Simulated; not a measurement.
# C7H8 (2,5-norbornadiene): wB97M-V/6-31G(d) (spherical functions)

Aim: the energy change on altering one bond length of C7H8 (2,5-norbornadiene) at wB97M-V/6-31G* (spherical functions), from 2 runs. 

The calculation is run with an electronic-structure code.

29 further runs of the same task are left out: 29 set aside as unsound or not needed. Runs told in other sessions of the task aren't counted.

**1. The molecule**

The species is C7H8 (15 atoms), meant as a singlet with charge 0. As SMILES, `C1=CC2C=CC1C2`. The coordinates come from a PBE0-D4/def2-TZVP relaxation.

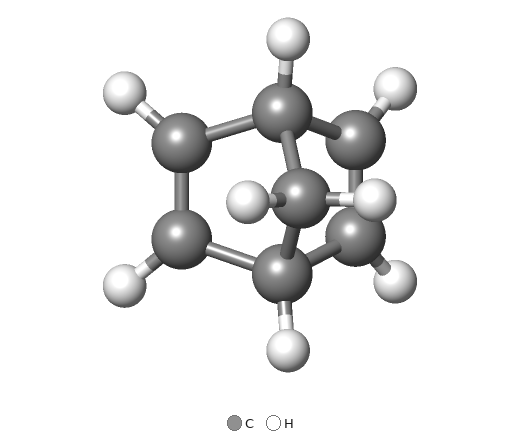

Viewed from a chosen angle; carbon grey, hydrogen white.

**2. The energy at wB97M-V/6-31G(d) (spherical functions)**

File input.yaml:

```yaml
crystal:
  periodic: [false, false, false]
  atoms:
    - {symbol: C, position_ang: [-0.334530, -0.445450, 1.407800]}
    - {symbol: C, position_ang: [0.834020, -0.856420, 0.929080]}
    - {symbol: C, position_ang: [1.048690, -0.143500, -0.409080]}
    - {symbol: C, position_ang: [-0.033550, -0.646480, -1.368640]}
    - {symbol: C, position_ang: [-1.202040, -0.235310, -0.889930]}
    - {symbol: C, position_ang: [-0.912830, 0.546530, 0.394620]}
    - {symbol: C, position_ang: [0.410240, 1.216970, -0.043640]}
    - {symbol: H, position_ang: [-0.840080, -0.774080, 2.305460]}
    - {symbol: H, position_ang: [1.501840, -1.597730, 1.346030]}
    - {symbol: H, position_ang: [2.067030, -0.140440, -0.793280]}
    - {symbol: H, position_ang: [0.150750, -1.270810, -2.232130]}
    - {symbol: H, position_ang: [-2.191030, -0.446770, -1.272750]}
    - {symbol: H, position_ang: [-1.713400, 1.189480, 0.755660]}
    - {symbol: H, position_ang: [0.290590, 1.878730, -0.903840]}
    - {symbol: H, position_ang: [0.924310, 1.725280, 0.774620]}
basis:
  gaussian: {orbitals: 6-31G_st_-spherical.json}
total_charge: 0
hamiltonian: {xc: {name: wB97M-V}}
accuracy: high
output: {orbitals: {seedname: orbitals}}
```

The basis set 6-31G* is read from a file made from the Basis Set Exchange's data (not shown).

Command:

```bash
$ dft run input.yaml --threads 1 --pin off --max-ram 3480MiB --events-out events.jsonl --progress --plain --runs-dir runs
```

Output:

```text
Warning: RAYON_NUM_THREADS=1 ignored (pool sized by the plan → 1); use --threads N
Functional definition: wB97M-V
  name "wB97M-V"
  parameter omega = 0.3/bohr
  parameter cx = 0.15
  parameter cx01 = 1.007
  parameter cx10 = 0.259
  parameter css00 = 0.443
  parameter css04 = -1.437
  parameter css10 = -4.535
  parameter css20 = -3.390
  parameter css43 = 4.278
  parameter cos00 = 1.000
  parameter cos10 = 1.358
  parameter cos20 = 2.924
  parameter cos21 = -8.812
  parameter cos60 = -1.390
  parameter cos61 = 9.142
  parameter b = 6.0
  parameter c = 0.01
  gx(w, u) = 1 - cx + cx01*u + cx10*w
  gss(w, u) = css00 + css04*u^4 + css10*w + css20*w^2 + css43*w^4*u^3
  gos(w, u) = cos00 + cos10*w + (cos20 + cos21*u)*w^2 + (cos60 + cos61*u)*w^6
  exchange = spin_sum(e_x_unif_sr(omega)*gx(b97_w, b97_u_x)) + cx*exact_x_sr(omega) + exact_x_lr(omega)
  correlation = spin_sum(e_c_pw_mod_same_spin*gss(b97_w, b97_u_same))
      + integral(e_c_pw_mod_opposite_spin*gos(b97_w_opposite, b97_u_opposite)) + vv10(b, c)
2967 factors; integrals over basis functions are off by at most 3.2e-9 eV
427 factors; integrals over basis functions are off by at most 1.6e-9 eV
mean field evaluation 1: about -7380.3791 eV, gradient 3.6e1 eV
mean field evaluation 2: about -7382.0320 eV, gradient 2.7e1 eV
mean field evaluation 4: about -7383.7328 eV, gradient 9.9e-1 eV
mean field evaluation 8: about -7383.9740 eV, gradient 1.9e-2 eV
mean field evaluation 16: about -7383.9740 eV, gradient 1.3e-5 eV
mean field -7383.97403677 eV, -271.3560408140 hartree, gradient 5.2e-8 eV, S^2 0.000000; 0 other end points of the search recorded, 0 dependent functions left out
reference -7383.97404048 eV, -271.3560409502 hartree; 25, 25 occupied and 89, 89 virtual orbitals, 2967 factors
Total energy: -7383.97404048 eV, -271.3560409502 hartree
```

Wall time 2.9 min (1 thread of Arm Neoverse V1, shared host); peak memory 0.92 GiB.

**3. The distorted shape**

File in.yaml:

```yaml
crystal:
  periodic: [false, false, false]
  atoms:
    - {symbol: C, position_ang: [0.065739, -0.766912, 1.227287]}
    - {symbol: C, position_ang: [1.234289, -1.177882, 0.748567]}
    - {symbol: C, position_ang: [1.448959, -0.464962, -0.589593]}
    - {symbol: C, position_ang: [0.366719, -0.967942, -1.549153]}
    - {symbol: C, position_ang: [-0.801771, -0.556772, -1.070443]}
    - {symbol: C, position_ang: [-0.512561, 0.225068, 0.214107]}
    - {symbol: C, position_ang: [0.810509, 0.895508, -0.224153]}
    - {symbol: H, position_ang: [-0.439811, -1.095542, 2.124947]}
    - {symbol: H, position_ang: [1.902109, -1.919192, 1.165517]}
    - {symbol: H, position_ang: [2.467299, -0.461902, -0.973793]}
    - {symbol: H, position_ang: [0.551019, -1.592272, -2.412643]}
    - {symbol: H, position_ang: [-1.790761, -0.768232, -1.453263]}
    - {symbol: H, position_ang: [-1.713400, 1.189480, 0.755660]}
    - {symbol: H, position_ang: [0.690859, 1.557268, -1.084353]}
    - {symbol: H, position_ang: [1.324579, 1.403818, 0.594107]}
basis:
  gaussian: {orbitals: 6-31G_st_-spherical.json}
hamiltonian: {xc: {name: wB97M-V}}
accuracy: high
output: {orbitals: {seedname: orbitals}}
```

The basis set 6-31G* is read from a file made from the Basis Set Exchange's data (not shown).

Command:

```bash
$ dft run in.yaml --threads 1 --pin off --max-ram 3480MiB --events-out events.jsonl --progress --plain --runs-dir runs
```

Output:

```text
Warning: RAYON_NUM_THREADS=1 ignored (pool sized by the plan → 1); use --threads N
[... 19 set-up lines as earlier in the session ...]
  gx(w, u) = 1 - cx + cx01*u + cx10*w
  gss(w, u) = css00 + css04*u^4 + css10*w + css20*w^2 + css43*w^4*u^3
  gos(w, u) = cos00 + cos10*w + (cos20 + cos21*u)*w^2 + (cos60 + cos61*u)*w^6
[... 2 set-up lines as earlier in the session ...]
      + integral(e_c_pw_mod_opposite_spin*gos(b97_w_opposite, b97_u_opposite)) + vv10(b, c)
2976 factors; integrals over basis functions are off by at most 3.2e-9 eV
436 factors; integrals over basis functions are off by at most 1.6e-9 eV
mean field evaluation 1: about -7378.1253 eV, gradient 3.7e1 eV
mean field evaluation 2: about -7379.6027 eV, gradient 3.0e1 eV
mean field evaluation 4: about -7381.6738 eV, gradient 1.5e0 eV
mean field evaluation 8: about -7381.9087 eV, gradient 1.4e-1 eV
mean field evaluation 16: about -7381.9087 eV, gradient 4.4e-5 eV
mean field -7381.90871650 eV, -271.2801416939 hartree, gradient 6.2e-8 eV, S^2 0.000000; 0 other end points of the search recorded, 0 dependent functions left out
reference -7381.90872030 eV, -271.2801418335 hartree; 25, 25 occupied and 89, 89 virtual orbitals, 2976 factors
Total energy: -7381.90872030 eV, -271.2801418335 hartree
```

It took 2.9 min on 1 thread of Arm Neoverse V1, shared host; peak memory 0.92 GiB.

**4. Summary of results**

At wB97M-V/6-31G* (spherical functions):

| quantity | value |
| --- | --- |
| first shape: total energy | -271.35604 Eh |
| first shape: HOMO energy | -8.41 eV |
| first shape: LUMO energy | 2.43 eV |
| first shape: HOMO–LUMO gap | 10.83 eV |
| distorted shape: total energy | -271.28014 Eh |
| distorted shape: HOMO energy | -8.57 eV |
| distorted shape: LUMO energy | 2.18 eV |
| distorted shape: HOMO–LUMO gap | 10.75 eV |
| energy change with the C6–H13 bond stretched from 1.088 to 1.633 Å | 2.065 eV |

**Reading.** With the C6–H13 bond stretched from 1.088 to 1.633 Å the energy rises by 2.07 eV (199 kJ/mol). The first shape isn't relaxed at this level, so the change isn't measured from a minimum.
